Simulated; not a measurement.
```sh
dft run in.yaml --threads 2 --pin off --events-out ev --progress --plain --max-ram 4352MiB
```

```yaml
crystal:
  periodic: [false, false, false]
  atoms:
    - {symbol: C, position_ang: [-0.474634, -0.557036, 0.496026]}
    - {symbol: B, position_ang: [0.366209, 0.147777, -0.464905]}
    - {symbol: O, position_ang: [1.077401, 1.016789, -1.035315]}
    - {symbol: H, position_ang: [-0.980839, -1.511805, 0.603468]}
    - {symbol: H, position_ang: [1.516087, 0.974112, -1.901052]}
basis:
  gaussian: {orbitals: def2-TZVPP}
total_charge: 1
hamiltonian: {xc: {name: B3LYP}, dispersion: d4}
```

Describe the molecule in this file.

Formula CH2BO(+). All atoms lie on one plane. Coordination, clear cases only: 1 C bent; 1 O bent.

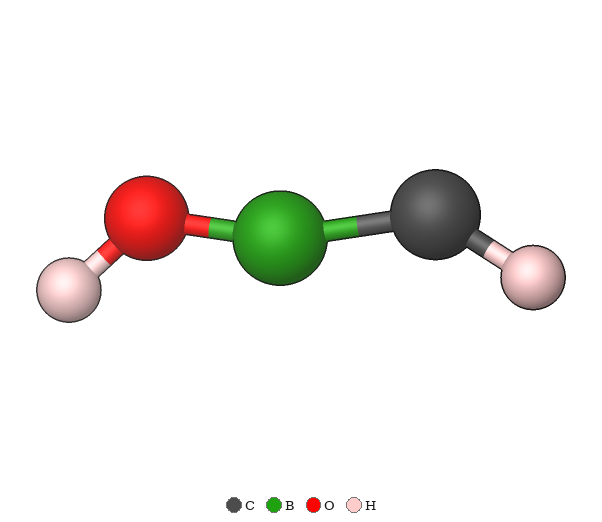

The B3LYP-D4/def2-TZVPP run behind this (5 atoms in its input) needed 1.4 s of wall time on 2 threads of Arm Neoverse V1. The host was shared, so the time is rough. The program was a development build.
